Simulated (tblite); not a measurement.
# CH3ClFSc (SMILES [CH3][Sc]([F])[Cl]): GFN1-xTB

Aim: the vertical singlet–triplet gap of CH3ClFSc at GFN1-xTB, from 2 runs. Input form: a Python script.

Program for the calculation: tblite 0.8.0.

8 further runs of the same task are left out: 8 set aside as unsound or not needed.

## Step 1: The molecule

CH3ClFSc: 7 atoms, total charge 0, spin state singlet. As SMILES, `[CH3][Sc]([F])[Cl]`. The coordinates come from a PBE0-D4/def2-TZVP relaxation.

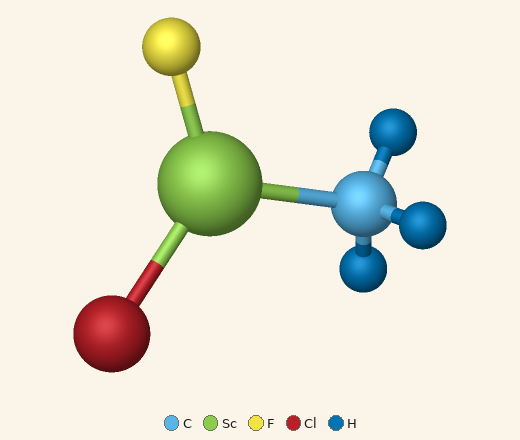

The structure, seen from a chosen angle (carbon blue, scandium green, fluorine yellow, chlorine red, hydrogen blue).

## Step 2: Energy and gradient at GFN1-xTB

The input, xtb_job.py:

```python
import json
import numpy as np
from tblite.interface import Calculator

symbols = ["C", "Sc", "F", "Cl", "H", "H", "H"]
numbers = np.array([6, 21, 9, 17, 1, 1, 1])
positions = np.array([  # bohr
    [-0.390228, 1.890104, 0.013606],
    [0.595453, -2.060368, 0.173099],
    [3.449695, -2.827597, 1.970984],
    [-1.916560, -4.890422, -1.993472],
    [-2.446250, 2.155800, 0.054235],
    [0.433314, 3.007688, 1.549575],
    [0.274577, 2.724796, -1.768217],
])

tb = Calculator("GFN1-xTB", numbers, positions, charge=0, uhf=0)
tb.set("verbosity", 0)
tb.set("accuracy", 0.1)
tb.add("spin-polarization", 1.0)
sp = tb.singlepoint()

print(f"E(total): {sp.get('energy') * 2625.4996:.8f} kJ/mol")
eps = np.atleast_2d(sp.get("orbital-energies")) * 27.211386
occ = np.atleast_2d(sp.get("orbital-occupations"))
filled = occ.sum(axis=0) if eps.shape[0] == 1 else occ[0]
homo = np.nonzero(filled > 0.5)[0].max()
print("  MO   occupation   energy/eV")
for i in range(max(0, homo - 4), min(eps.shape[1], homo + 5)):
    print(f"{i + 1:4d} {filled[i]:10.4f} {eps[0, i]:12.4f}")
mu = sp.get("dipole") * 2.541746
print(f"|mu|: {np.linalg.norm(mu):.4f} D, components " + " ".join(f"{c:.4f}" for c in mu))
q = sp.get("charges")
g = sp.get("gradient")
print("atom     charge      dE/dx        dE/dy        dE/dz   (Eh/bohr)")
for i, s in enumerate(symbols):
    print(f"{s:<2}{i + 1:<3} {q[i]:9.4f} {g[i, 0]:12.7f} {g[i, 1]:12.7f} {g[i, 2]:12.7f}")
print(f"gradient norm {np.linalg.norm(g):.6f} Eh/bohr")
out = {k: np.asarray(sp.get(k)).tolist() for k in ("energy", "gradient", "charges", "dipole", "orbital-energies", "orbital-occupations")}
out.update(symbols=symbols, positions=(positions * 0.529177210903).tolist())
json.dump(out, open("results.json", "w"))
```

On the command line:

```console
$ python xtb_job.py
```

Output:

```text
E(total): -37416.55742801 kJ/mol
  MO   occupation   energy/eV
   8     1.0000     -13.6985
   9     1.0000     -13.4669
  10     1.0000     -13.3476
  11     1.0000     -13.3462
  12     1.0000     -12.4239
  13     0.0000     -10.8262
  14     0.0000     -10.7483
  15     0.0000     -10.7056
  16     0.0000     -10.5770
|mu|: 2.9486 D, components -0.8514 2.8200 -0.1294
atom     charge      dE/dx        dE/dy        dE/dz   (Eh/bohr)
C 1     -0.2341   -0.0036800    0.0125550   -0.0003432
Sc2      0.6866    0.0043028    0.0004256    0.0029168
F 3     -0.4171    0.0073531   -0.0004635    0.0050028
Cl4     -0.2617   -0.0091402   -0.0070744   -0.0072887
H 5      0.0722    0.0011506   -0.0019079   -0.0008673
H 6      0.0783    0.0005621   -0.0015526   -0.0004256
H 7      0.0758   -0.0005483   -0.0019822    0.0010050
gradient norm 0.021872 Eh/bohr
```

It took 0.35 s on 1 thread of Intel Xeon at 2.50GHz (Skylake/Cascade Lake), shared host.

## Step 3: The triplet

The input, job.py:

```python
import json
import numpy as np
from tblite.interface import Calculator

symbols = ["C", "Sc", "F", "Cl", "H", "H", "H"]
numbers = np.array([6, 21, 9, 17, 1, 1, 1])
positions = np.array([  # bohr
    [-0.390228, 1.890104, 0.013606],
    [0.595453, -2.060368, 0.173099],
    [3.449695, -2.827597, 1.970984],
    [-1.916560, -4.890422, -1.993472],
    [-2.446250, 2.155800, 0.054235],
    [0.433314, 3.007688, 1.549575],
    [0.274577, 2.724796, -1.768217],
])

calculator = Calculator("GFN1-xTB", numbers, positions, charge=0, uhf=2)
calculator.set("accuracy", 0.1)
calculator.add("spin-polarization", 1.0)
wfn = calculator.singlepoint()

print(f"E(total): {wfn.get('energy') * 27.211386:.8f} eV")
eps = np.atleast_2d(wfn.get("orbital-energies")) * 27.211386
occ = np.atleast_2d(wfn.get("orbital-occupations"))
filled = occ.sum(axis=0) if eps.shape[0] == 1 else occ[0]
homo = np.nonzero(filled > 0.5)[0].max()
print(f"HOMO {eps[0, homo]:.4f} eV")
if homo + 1 < eps.shape[1]:
    print(f"LUMO {eps[0, homo + 1]:.4f} eV, gap {eps[0, homo + 1] - eps[0, homo]:.4f} eV")
mu = wfn.get("dipole") * 2.541746
print(f"dipole: {np.linalg.norm(mu):.4f} D, components " + " ".join(f"{c:.4f}" for c in mu))
q = wfn.get("charges")
g = wfn.get("gradient")
print("atom     charge      dE/dx        dE/dy        dE/dz   (Eh/bohr)")
for i, s in enumerate(symbols):
    print(f"{s:<2}{i + 1:<3} {q[i]:9.4f} {g[i, 0]:12.7f} {g[i, 1]:12.7f} {g[i, 2]:12.7f}")
print(f"gradient norm {np.linalg.norm(g):.6f} Eh/bohr")
out = {k: np.asarray(wfn.get(k)).tolist() for k in ("energy", "gradient", "charges", "dipole", "orbital-energies", "orbital-occupations")}
out.update(symbols=symbols, positions=(positions * 0.529177210903).tolist())
json.dump(out, open("results.json", "w"))
```

On the command line:

```console
$ python job.py
```

Output:

```text
------------------------------------------------------------
  cycle        total energy    energy error   density error
------------------------------------------------------------
      1     -13.86686448295  -1.3922857E+01   4.6372372E-01
      2     -14.10866027238  -2.4179579E-01   2.7805865E-01
      3     -14.11089150247  -2.2312301E-03   1.9117674E-01
      4     -14.16001418299  -4.9122681E-02   7.7014388E-02
      5     -14.17136740697  -1.1353224E-02   2.3364551E-02
      6     -14.17255970033  -1.1922934E-03   1.4182970E-02
      7     -14.17290264835  -3.4294802E-04   6.0896669E-03
      8     -14.17289263220   1.0016145E-05   2.8011706E-03
      9     -14.17276134699   1.3128521E-04   7.7087403E-03
     10     -14.17290465490  -1.4330791E-04   2.0067668E-03
     11     -14.17291388270  -9.2278008E-06   9.8473157E-04
     12     -14.17291650045  -2.6177519E-06   1.0870163E-04
     13     -14.17291652854  -2.8094524E-08   1.1257417E-05
     14     -14.17291652894  -3.9359271E-10   3.8704325E-06
     15     -14.17291652897  -3.0112801E-11   2.3175411E-06
     16     -14.17291652898  -1.4374280E-11   1.1514134E-07
------------------------------------------------------------

 total:                                   0.024 sec
E(total): -385.66470242 eV
HOMO -9.8072 eV
LUMO -9.6835 eV, gap 0.1237 eV
dipole: 5.0793 D, components -2.1114 4.5521 -0.7870
atom     charge      dE/dx        dE/dy        dE/dz   (Eh/bohr)
C 1     -0.0504    0.0058784   -0.0214812    0.0035801
Sc2      0.2639    0.0086273    0.0110363    0.0075551
F 3     -0.3567    0.0031731   -0.0007685    0.0020664
Cl4     -0.1211   -0.0113002   -0.0109960   -0.0094715
H 5      0.0833   -0.0008422    0.0068859   -0.0017388
H 6      0.0936   -0.0025306    0.0079903   -0.0024411
H 7      0.0874   -0.0030058    0.0073330    0.0004497
gradient norm 0.036135 Eh/bohr
```

Run time: 0.41 s. Hardware: 1 thread of Intel Xeon at 2.50GHz (Skylake/Cascade Lake), shared host.

## Step 4: What came out

At GFN1-xTB:

```
                                        quantity         value
                           singlet: total energy  -14.25121 Eh
                          singlet: dipole moment        2.95 D
                            singlet: HOMO energy     -12.42 eV
                            singlet: LUMO energy     -10.83 eV
                          singlet: HOMO–LUMO gap       1.60 eV
               singlet: largest force on an atom    0.703 eV/Å
                           triplet: total energy  -14.17292 Eh
                          triplet: dipole moment        5.08 D
  triplet: HOMO energy (as the program lists it)      -9.81 eV
  triplet: LUMO energy (as the program lists it)      -9.68 eV
               triplet: largest force on an atom    1.160 eV/Å
vertical energy of the triplet above the singlet      2.131 eV
```

At this shape the triplet lies 2.13 eV (49 kcal/mol) above the singlet. The largest force (singlet) is 0.70 eV/Å: the shape isn't a stationary point for this species at this level.
